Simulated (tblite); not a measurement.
Geometry relaxation of C₆H₉OP

The run: geometry relaxation of C₆H₉OP. Method and program: GFN2-xTB geometry optimisation, gas phase (tblite 0.8.0).

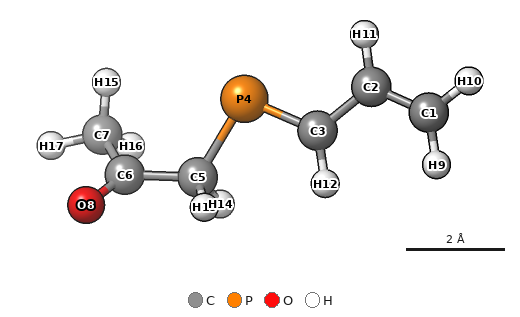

Figure 1. The input geometry (ball-and-stick view, seen at a tilt; atoms are numbered from 1 in the order of the input).

The input
```
{"job": {"xc": "GFN2-xTB", "basis": "xTB", "kind": "relax"}, "charge": 0, "multiplicity": 1}
C      4.007200     0.222100     0.218300
C      2.806800     0.587200     0.711000
C      1.603500    -0.012800     0.151900
P      0.071600     0.441500     0.762000
C     -1.022700    -0.633800    -0.338900
C     -2.512500    -0.729000    -0.050200
C     -3.296200     0.557700     0.004100
O     -3.056300    -1.814500     0.106700
H      4.105400    -0.489200    -0.593300
H      4.908600     0.645900     0.630200
H      2.730600     1.292700     1.534600
H      1.699100    -0.734100    -0.674500
H     -0.628400    -1.652400    -0.315300
H     -0.919200    -0.274300    -1.380100
H     -3.065000     1.110200     0.925300
H     -3.074200     1.167000    -0.857500
H     -4.365300     0.327800     0.003900
```

The first line tells a small driver script what to run in tblite; the rest is the geometry in Å.

Hardware: 1 CPU thread, shared host.

Launched with:
```bash
OMP_NUM_THREADS=1 python <driver script> task.json out
```

What the program printed
```
step      E/eV     max force
  0    -651.31642    1.432
  1    -651.35948    1.616
  2    -651.39002    0.579
  3    -651.40446    0.282
  4    -651.41131    0.265
  5    -651.41524    0.186
  6    -651.41915    0.181
  7    -651.42226    0.152
  8    -651.42536    0.166
  9    -651.42919    0.151
 10    -651.43357    0.198
 11    -651.43776    0.213
 12    -651.44140    0.195
 13    -651.44489    0.172
 14    -651.44858    0.157
 15    -651.45154    0.111
 16    -651.45315    0.099
 17    -651.45417    0.083
 18    -651.45534    0.105
 19    -651.45692    0.130
 20    -651.45854    0.120
 21    -651.45969    0.083
 22    -651.46037    0.064
 23    -651.46092    0.059
 24    -651.46145    0.067
 25    -651.46190    0.064
 26    -651.46227    0.059
 27    -651.46261    0.050
 28    -651.46296    0.057
 29    -651.46330    0.049
 30    -651.46360    0.049
 31    -651.46385    0.046
 32    -651.46407    0.048
 33    -651.46430    0.049
 34    -651.46457    0.057
 35    -651.46492    0.067
 36    -651.46529    0.054
 37    -651.46560    0.046
 38    -651.46580    0.042
 39    -651.46597    0.048
 40    -651.46619    0.060
 41    -651.46649    0.056
 42    -651.46682    0.051
 43    -651.46712    0.042
 44    -651.46742    0.050
 45    -651.46776    0.063
 46    -651.46808    0.056
 47    -651.46828    0.037
 48    -651.46836    0.022
 49    -651.46840    0.020
 50    -651.46845    0.020
 51    -651.46849    0.021
 52    -651.46852    0.012
 53    -651.46854    0.013
 54    -651.46857    0.015
 55    -651.46859    0.014
 56    -651.46862    0.013
 57    -651.46864    0.016
 58    -651.46868    0.020
 59    -651.46874    0.028
 60    -651.46883    0.033
 61    -651.46894    0.029
 62    -651.46905    0.031
 63    -651.46915    0.032
 64    -651.46926    0.029
 65    -651.46939    0.035
 66    -651.46951    0.028
 67    -651.46963    0.026
 68    -651.46976    0.042
 69    -651.46989    0.044
 70    -651.47002    0.040
 71    -651.47013    0.031
 72    -651.47028    0.038
 73    -651.47042    0.040
 74    -651.47056    0.042
 75    -651.47068    0.033
 76    -651.47079    0.026
 77    -651.47091    0.025
 78    -651.47100    0.025
 79    -651.47117    0.028
 80    -651.47130    0.026
 81    -651.47139    0.027
 82    -651.47148    0.028
 83    -651.47158    0.033
 84    -651.47173    0.051
 85    -651.47190    0.032
 86    -651.47218    0.032
 87    -651.47230    0.039
 88    -651.47270    0.051
 89    -651.47307    0.042
 90    -651.47322    0.093
 91    -651.47355    0.052
 92    -651.47376    0.037
 93    -651.47424    0.108
 94    -651.47457    0.060
 95    -651.47477    0.028
 96    -651.47499    0.043
 97    -651.47516    0.030
 98    -651.47563    0.032
 99    -651.47585    0.031
100    -651.47606    0.032
101    -651.47621    0.030
102    -651.47645    0.036
103    -651.47674    0.039
104    -651.47712    0.044
105    -651.47767    0.060
106    -651.47815    0.062
107    -651.47876    0.052
108    -651.47955    0.059
109    -651.48050    0.071
110    -651.48126    0.123
111    -651.48238    0.130
112    -651.48364    0.088
113    -651.48499    0.103
114    -651.48569    0.069
115    -651.48698    0.178
116    -651.48811    0.120
117    -651.48881    0.112
118    -651.48927    0.090
119    -651.48970    0.076
120    -651.49011    0.067
121    -651.49084    0.075
122    -651.49110    0.068
123    -651.49143    0.042
124    -651.49162    0.040
125    -651.49187    0.050
126    -651.49208    0.075
127    -651.49240    0.051
128    -651.49263    0.032
129    -651.49296    0.038
130    -651.49328    0.045
131    -651.49363    0.055
132    -651.49387    0.047
133    -651.49406    0.047
134    -651.49425    0.058
135    -651.49454    0.062
136    -651.49506    0.050
137    -651.49574    0.058
138    -651.49635    0.078
139    -651.49716    0.083
140    -651.49719    0.136
141    -651.49847    0.087
142    -651.49903    0.080
143    -651.50002    0.062
144    -651.50036    0.060
145    -651.50081    0.075
146    -651.50157    0.079
147    -651.50199    0.078
148    -651.50249    0.054
149    -651.50291    0.054
150    -651.50340    0.092
151    -651.50378    0.065
152    -651.50437    0.068
153    -651.50470    0.063
154    -651.50512    0.056
155    -651.50596    0.087
156    -651.50650    0.109
157    -651.50754    0.079
158    -651.50810    0.089
159    -651.50901    0.074
160    -651.50981    0.073
161    -651.51101    0.107
162    -651.51231    0.080
163    -651.51360    0.099
164    -651.51524    0.113
165    -651.51711    0.126
166    -651.51901    0.196
167    -651.52157    0.151
168    -651.52430    0.128
169    -651.52632    0.103
170    -651.52781    0.104
171    -651.52915    0.127
172    -651.53026    0.158
173    -651.53150    0.125
174    -651.53305    0.135
175    -651.53486    0.116
176    -651.53635    0.118
177    -651.53840    0.148
178    -651.53916    0.279
179    -651.54259    0.151
180    -651.54478    0.104
181    -651.54683    0.182
182    -651.54826    0.161
183    -651.55054    0.137
184    -651.55230    0.116
185    -651.55449    0.155
186    -651.55632    0.258
187    -651.55922    0.149
188    -651.56062    0.068
189    -651.56160    0.101
190    -651.56245    0.078
191    -651.56321    0.081
192    -651.56386    0.074
193    -651.56433    0.046
194    -651.56468    0.056
195    -651.56509    0.053
196    -651.56548    0.062
197    -651.56578    0.047
198    -651.56611    0.063
199    -651.56644    0.044
200    -651.56679    0.042
201    -651.56713    0.055
202    -651.56743    0.049
203    -651.56770    0.040
204    -651.56795    0.038
205    -651.56820    0.043
206    -651.56837    0.041
207    -651.56849    0.021
208    -651.56859    0.033
209    -651.56866    0.018
210    -651.56870    0.015
211    -651.56872    0.012
212    -651.56874    0.014
213    -651.56877    0.016
214    -651.56880    0.014
215    -651.56883    0.011
216    -651.56885    0.011
217    -651.56887    0.011
218    -651.56889    0.010
219    -651.56891    0.007
220    -651.56892    0.007
221    -651.56893    0.006
222    -651.56894    0.005
223    -651.56894    0.005
224    -651.56894    0.005
225    -651.56895    0.005
226    -651.56895    0.005
227    -651.56895    0.004
228    -651.56895    0.003
```

Trajectory as extended XYZ (Å, eV, eV/Å), 12 frames, from step=0 to step=228
```
17
Properties=species:S:1:pos:R:3:forces:R:3 step=0 energy=-651.31642
C     4.0072    0.2221    0.2183   -0.4140   0.3800   0.4180
C     2.8068    0.5872    0.7110    0.0500  -1.0250  -0.9410
C     1.6035   -0.0128    0.1519   -0.4060   0.6070   0.5470
P     0.0716    0.4415    0.7620    0.3990  -0.2840  -0.3940
C    -1.0227   -0.6338   -0.3389   -0.2960  -0.1580  -0.4440
C    -2.5125   -0.7290   -0.0502   -0.4110  -0.9460   0.3810
C    -3.2962    0.5577    0.0041   -0.1620  -0.1820   0.2900
O    -3.0563   -1.8145    0.1067    0.7630   1.1980  -0.1810
H     4.1054   -0.4892   -0.5933   -0.0240   0.1890   0.2140
H     4.9086    0.6459    0.6302    0.0600  -0.0980  -0.1280
H     2.7306    1.2927    1.5346   -0.1280  -0.1930  -0.2730
H     1.6991   -0.7341   -0.6745    0.0850   0.4130   0.5020
H    -0.6284   -1.6524   -0.3153    0.0600  -0.0560   0.0480
H    -0.9192   -0.2743   -1.3801   -0.0170   0.0540   0.3590
H    -3.0650    1.1102    0.9253    0.0940  -0.1630  -0.3310
H    -3.0742    1.1670   -0.8575    0.1760   0.2630  -0.1210
H    -4.3653    0.3278    0.0039    0.1690   0.0000   0.0540
17
Properties=species:S:1:pos:R:3:forces:R:3 step=20 energy=-651.45854
C     3.9433    0.2271    0.2312   -0.0210   0.0290   0.0120
C     2.7334    0.5569    0.6911    0.0100   0.0050   0.0280
C     1.5193    0.0068    0.1760    0.0180   0.0220   0.0090
P    -0.0107    0.4323    0.7449   -0.0450  -0.0640  -0.0820
C    -1.0227   -0.6659   -0.4154    0.0670   0.0380   0.0410
C    -2.4746   -0.7619   -0.0351    0.0070  -0.0430   0.1120
C    -3.2096    0.5510    0.0018   -0.0070   0.0040   0.0010
O    -2.9890   -1.8159    0.2454   -0.0150   0.0420  -0.0180
H     4.0629   -0.4809   -0.5749    0.0230   0.0350   0.0590
H     4.8400    0.6588    0.6438   -0.0240  -0.0460  -0.0560
H     2.6397    1.2744    1.4963   -0.0100   0.0020   0.0070
H     1.6213   -0.7186   -0.6226    0.0380  -0.0200  -0.0260
H    -0.5770   -1.6638   -0.4210   -0.0470  -0.0050  -0.0350
H    -0.9375   -0.2220   -1.4098   -0.0150   0.0010  -0.0260
H    -2.9149    1.0831    0.9065    0.0340  -0.0060  -0.0030
H    -2.9485    1.1671   -0.8537   -0.0030   0.0180  -0.0130
H    -4.2825    0.3835    0.0336   -0.0120  -0.0120  -0.0090
17
Properties=species:S:1:pos:R:3:forces:R:3 step=41 energy=-651.46649
C     3.9431    0.2479    0.2592    0.0010   0.0000   0.0010
C     2.7220    0.5597    0.6990   -0.0170  -0.0110   0.0100
C     1.5295   -0.0159    0.1591   -0.0040  -0.0130  -0.0410
P    -0.0167    0.3915    0.6947    0.0320   0.0380   0.0210
C    -1.0395   -0.6884   -0.4632   -0.0240  -0.0170  -0.0180
C    -2.4769   -0.7627   -0.0167    0.0230   0.0480   0.0160
C    -3.1920    0.5630    0.0177    0.0020  -0.0070  -0.0090
O    -2.9917   -1.7991    0.3178   -0.0110  -0.0210  -0.0090
H     4.0877   -0.4647   -0.5361    0.0020  -0.0110  -0.0080
H     4.8309    0.6905    0.6738    0.0140   0.0160   0.0140
H     2.6027    1.2796    1.4980   -0.0250   0.0060   0.0090
H     1.6688   -0.7387   -0.6371   -0.0050  -0.0170  -0.0110
H    -0.6125   -1.6925   -0.5038    0.0080  -0.0180   0.0150
H    -0.9881   -0.2351   -1.4563   -0.0060   0.0230   0.0040
H    -2.8612    1.0989    0.9088   -0.0110  -0.0070  -0.0300
H    -2.9462    1.1656   -0.8528    0.0080  -0.0020   0.0110
H    -4.2668    0.4123    0.0764    0.0110  -0.0060   0.0250
17
Properties=species:S:1:pos:R:3:forces:R:3 step=62 energy=-651.46905
C     3.9519    0.2527    0.2830   -0.0050   0.0050   0.0070
C     2.7153    0.5493    0.6892   -0.0010  -0.0020  -0.0020
C     1.5357   -0.0346    0.1288    0.0010  -0.0030   0.0010
P    -0.0073    0.4016    0.6507    0.0060   0.0130   0.0010
C    -1.0487   -0.6854   -0.4832    0.0100   0.0010  -0.0040
C    -2.4765   -0.7590   -0.0096    0.0000  -0.0200  -0.0030
C    -3.1887    0.5665    0.0333    0.0010  -0.0100   0.0030
O    -2.9891   -1.7964    0.3263    0.0020  -0.0050   0.0080
H     4.1316   -0.4594   -0.5066   -0.0130   0.0060   0.0150
H     4.8195    0.7122    0.7234    0.0000  -0.0080  -0.0070
H     2.5649    1.2709    1.4828    0.0060  -0.0030  -0.0090
H     1.6806   -0.7714   -0.6532    0.0020  -0.0020  -0.0040
H    -0.6168   -1.6873   -0.5291   -0.0100  -0.0110  -0.0010
H    -1.0243   -0.2324   -1.4773    0.0220   0.0130  -0.0070
H    -2.8155    1.1241    0.8929    0.0000   0.0030  -0.0090
H    -2.9814    1.1462   -0.8626   -0.0270   0.0060   0.0140
H    -4.2584    0.4146    0.1495    0.0030   0.0150  -0.0030
17
Properties=species:S:1:pos:R:3:forces:R:3 step=82 energy=-651.47148
C     3.9516    0.2282    0.3236    0.0020  -0.0080   0.0030
C     2.7115    0.5580    0.6899    0.0040   0.0040  -0.0100
C     1.5388   -0.0280    0.1178   -0.0040   0.0010   0.0020
P    -0.0078    0.4506    0.5872   -0.0050   0.0020  -0.0020
C    -1.0470   -0.6561   -0.5294    0.0150   0.0090   0.0140
C    -2.4645   -0.7582   -0.0275    0.0110   0.0000   0.0000
C    -3.1969    0.5542    0.0603    0.0030  -0.0170  -0.0020
O    -2.9517   -1.8108    0.2989    0.0000   0.0060   0.0030
H     4.1314   -0.5114   -0.4392    0.0110  -0.0140  -0.0010
H     4.8190    0.6814    0.7696    0.0050   0.0090  -0.0010
H     2.5532    1.3085    1.4540   -0.0010  -0.0010   0.0050
H     1.6923   -0.7931   -0.6350   -0.0010   0.0030   0.0040
H    -0.5995   -1.6514   -0.5789   -0.0100   0.0060  -0.0260
H    -1.0429   -0.2030   -1.5246   -0.0060   0.0040   0.0190
H    -2.7131    1.1712    0.8177   -0.0100  -0.0010   0.0000
H    -3.1488    1.0869   -0.8863    0.0020  -0.0140  -0.0060
H    -4.2326    0.3852    0.3403   -0.0170   0.0120   0.0010
17
Properties=species:S:1:pos:R:3:forces:R:3 step=103 energy=-651.47674
C     3.9664    0.1612    0.3900    0.0060   0.0030  -0.0040
C     2.7278    0.5603    0.6845   -0.0180  -0.0050  -0.0220
C     1.5527   -0.0329    0.1232   -0.0130   0.0070  -0.0150
P     0.0107    0.5028    0.5433   -0.0070   0.0300  -0.0160
C    -1.0464   -0.5621   -0.5954   -0.0170  -0.0070  -0.0290
C    -2.4279   -0.7556   -0.0258    0.0120   0.0250   0.0160
C    -3.2361    0.5110    0.0819   -0.0100  -0.0190   0.0330
O    -2.8316   -1.8348    0.3259   -0.0030   0.0050   0.0100
H     4.1447   -0.6531   -0.2937    0.0120   0.0030   0.0090
H     4.8333    0.6327    0.8186    0.0040  -0.0120  -0.0060
H     2.5712    1.3855    1.3681    0.0040  -0.0280   0.0270
H     1.6998   -0.8354   -0.5912    0.0110   0.0090   0.0170
H    -0.5683   -1.5286   -0.7639    0.0050  -0.0070   0.0130
H    -1.1225   -0.0205   -1.5419    0.0160   0.0180  -0.0120
H    -2.6638    1.2562    0.6335   -0.0120   0.0030  -0.0050
H    -3.4410    0.9085   -0.9097    0.0140  -0.0140  -0.0190
H    -4.1760    0.3167    0.5911   -0.0050  -0.0100   0.0020
17
Properties=species:S:1:pos:R:3:forces:R:3 step=124 energy=-651.49162
C     3.9654    0.0327    0.4496    0.0050  -0.0060   0.0130
C     2.7512    0.5183    0.7177    0.0120   0.0030  -0.0140
C     1.5506   -0.0020    0.1377    0.0030   0.0110  -0.0060
P     0.0470    0.7200    0.3874    0.0060  -0.0170  -0.0260
C    -1.0401   -0.3574   -0.7151   -0.0140  -0.0050  -0.0060
C    -2.3038   -0.7010    0.0308    0.0200  -0.0260   0.0000
C    -3.3191    0.4104    0.0769    0.0250   0.0010   0.0040
O    -2.4634   -1.7704    0.5635    0.0090   0.0350  -0.0160
H     4.1063   -0.8013   -0.2189   -0.0240  -0.0020   0.0010
H     4.8571    0.4528    0.8811   -0.0120   0.0010   0.0200
H     2.6435    1.3608    1.3897   -0.0140  -0.0030  -0.0150
H     1.6596   -0.8723   -0.4996    0.0060   0.0100  -0.0020
H    -0.4980   -1.2646   -0.9881   -0.0300   0.0150   0.0050
H    -1.2757    0.2276   -1.6082    0.0150  -0.0050   0.0310
H    -2.8377    1.3290    0.4105   -0.0100  -0.0130   0.0000
H    -3.7157    0.5788   -0.9230    0.0000  -0.0030   0.0090
H    -4.1343    0.1505    0.7465    0.0040   0.0030   0.0030
17
Properties=species:S:1:pos:R:3:forces:R:3 step=145 energy=-651.50081
C     3.9218   -0.0952    0.5793   -0.0420   0.0270   0.0060
C     2.7409    0.5193    0.6879    0.0160  -0.0220  -0.0240
C     1.5452    0.0567    0.0510   -0.0170  -0.0010   0.0090
P     0.0842    0.8896    0.1869    0.0280   0.0120  -0.0140
C    -1.0491   -0.2040   -0.8494    0.0090   0.0140  -0.0050
C    -2.1743   -0.6448    0.0501   -0.0150   0.0260  -0.0230
C    -3.3281    0.3185    0.1280    0.0160   0.0530  -0.0100
O    -2.1242   -1.6709    0.6786    0.0100  -0.0710   0.0210
H     4.0425   -0.9862   -0.0154   -0.0250  -0.0080   0.0140
H     4.8029    0.2690    1.0788   -0.0160   0.0130  -0.0130
H     2.6504    1.4190    1.2841    0.0120  -0.0080   0.0040
H     1.6186   -0.8575   -0.5269    0.0280   0.0000   0.0170
H    -0.4893   -1.0666   -1.2108   -0.0010  -0.0110  -0.0110
H    -1.4207    0.3916   -1.6856   -0.0170  -0.0040   0.0210
H    -2.9521    1.3291    0.2757    0.0100   0.0140   0.0090
H    -3.8763    0.2955   -0.8123   -0.0040  -0.0060  -0.0050
H    -3.9995    0.0488    0.9383    0.0070  -0.0260   0.0010
17
Properties=species:S:1:pos:R:3:forces:R:3 step=165 energy=-651.51711
C     3.7116   -0.1755    0.8016   -0.0710   0.0220   0.0150
C     2.6240    0.5831    0.6340    0.1140  -0.0050  -0.0150
C     1.4609    0.1170   -0.0553   -0.0170   0.0050   0.0380
P     0.0872    1.0774   -0.2492   -0.0060  -0.0920  -0.0740
C    -1.0630   -0.1504   -1.1059   -0.0080  -0.0100   0.0100
C    -1.9863   -0.6508   -0.0244   -0.0770  -0.0660  -0.0020
C    -3.1257    0.2868    0.2911   -0.0310  -0.0300   0.0350
O    -1.8018   -1.6960    0.5477   -0.0070   0.0820  -0.0210
H     3.7429   -1.1846    0.4209    0.0430   0.0300   0.0080
H     4.5841    0.1707    1.3290   -0.0390   0.0040  -0.0170
H     2.5937    1.5922    1.0307   -0.0020  -0.0590  -0.0400
H     1.5094   -0.8962   -0.4421   -0.0700   0.0440   0.0480
H    -0.4819   -0.9723   -1.5285   -0.0300   0.0460   0.0110
H    -1.6284    0.3626   -1.8871    0.0660   0.0350   0.0570
H    -2.7587    1.3116    0.3137   -0.0500   0.0060  -0.0570
H    -3.8890    0.1945   -0.4839    0.1120   0.0560   0.0120
H    -3.5860    0.0420    1.2460    0.0710  -0.0690  -0.0090
17
Properties=species:S:1:pos:R:3:forces:R:3 step=186 energy=-651.55632
C     3.4475   -0.2356    1.0139   -0.0040   0.0850   0.0410
C     2.5083    0.6030    0.5692    0.0270  -0.1630  -0.0460
C     1.2972    0.1409   -0.0346    0.0800  -0.0230   0.0840
P     0.1866    1.1942   -0.7291   -0.0840   0.2420  -0.0270
C    -1.0895   -0.0384   -1.3508    0.0020  -0.1080  -0.1040
C    -1.7567   -0.6347   -0.1471    0.0020  -0.0260  -0.0700
C    -2.8583    0.2063    0.4329   -0.0820   0.0790   0.0490
O    -1.4135   -1.6923    0.3187    0.0420  -0.0480   0.0630
H     3.3106   -1.3029    0.9775   -0.0160  -0.0310  -0.0470
H     4.3766    0.1117    1.4269    0.0340   0.0430   0.0700
H     2.6489    1.6741    0.6263    0.0470   0.0120  -0.0240
H     1.1303   -0.9281   -0.0413   -0.0150  -0.0730  -0.0010
H    -0.5820   -0.8108   -1.9314    0.0130   0.0030   0.0010
H    -1.7956    0.4967   -1.9836   -0.0530   0.0430   0.0010
H    -2.5626    1.2552    0.4711    0.0010  -0.0620  -0.0210
H    -3.7355    0.1186   -0.2071    0.0030   0.0320  -0.0070
H    -3.1192   -0.1457    1.4267    0.0020  -0.0070   0.0370
17
Properties=species:S:1:pos:R:3:forces:R:3 step=207 energy=-651.56849
C     3.3524   -0.2292    1.1139   -0.0120   0.0080  -0.0040
C     2.4928    0.5889    0.5021    0.0170  -0.0110  -0.0010
C     1.2815    0.1391   -0.1094   -0.0090  -0.0020   0.0190
P     0.2028    1.2009   -0.8529   -0.0030   0.0040  -0.0120
C    -1.1200   -0.0260   -1.4152   -0.0080  -0.0060  -0.0090
C    -1.6976   -0.6412   -0.1756    0.0080   0.0070   0.0090
C    -2.7717    0.1845    0.4840   -0.0030  -0.0020  -0.0080
O    -1.2955   -1.6867    0.2736   -0.0130   0.0040   0.0000
H     3.1670   -1.2891    1.1782    0.0060   0.0110   0.0030
H     4.2569    0.1352    1.5691    0.0020  -0.0180   0.0020
H     2.6997    1.6510    0.4514   -0.0080   0.0030  -0.0060
H     1.0649   -0.9222   -0.0524    0.0130   0.0120   0.0000
H    -0.6474   -0.7803   -2.0456    0.0030  -0.0030   0.0020
H    -1.8701    0.5245   -1.9830    0.0040   0.0080   0.0040
H    -2.4601    1.2270    0.5389    0.0050  -0.0200   0.0020
H    -3.6777    0.1321   -0.1180   -0.0040   0.0030   0.0050
H    -2.9852   -0.1963    1.4792    0.0040   0.0000  -0.0050
17
Properties=species:S:1:pos:R:3:forces:R:3 step=228 energy=-651.56895
C     3.3350   -0.2210    1.1289    0.0000  -0.0020   0.0000
C     2.4882    0.5927    0.4943    0.0000   0.0000   0.0010
C     1.2726    0.1413   -0.1076    0.0020   0.0010  -0.0020
P     0.2083    1.1941   -0.8840   -0.0010   0.0020  -0.0010
C    -1.1248   -0.0303   -1.4289    0.0000   0.0010  -0.0010
C    -1.6939   -0.6482   -0.1872    0.0010   0.0000  -0.0010
C    -2.7497    0.1831    0.4938   -0.0010  -0.0010   0.0000
O    -1.2989   -1.7019    0.2488    0.0000  -0.0020   0.0020
H     3.1341   -1.2760    1.2193    0.0000   0.0010   0.0000
H     4.2452    0.1382    1.5767    0.0000   0.0010   0.0000
H     2.7070    1.6508    0.4160    0.0000   0.0000  -0.0010
H     1.0487   -0.9166   -0.0275    0.0000  -0.0020   0.0010
H    -0.6614   -0.7846   -2.0663    0.0010  -0.0010   0.0010
H    -1.8776    0.5258   -1.9878    0.0000   0.0010   0.0000
H    -2.4181    1.2181    0.5640    0.0000  -0.0010   0.0010
H    -3.6627    0.1575   -0.0989    0.0010   0.0010  -0.0010
H    -2.9589   -0.2110    1.4847   -0.0020   0.0000   0.0010
```

Key numbers

| quantity | value |
| --- | --- |
| outcome | converged |
| total energy | −651.5690 eV |
| wall time | 1.2 s |
| peak memory | 0.18 GiB |

Hardware used: one thread of Intel Xeon Platinum 8581C. The machine was shared with other jobs.
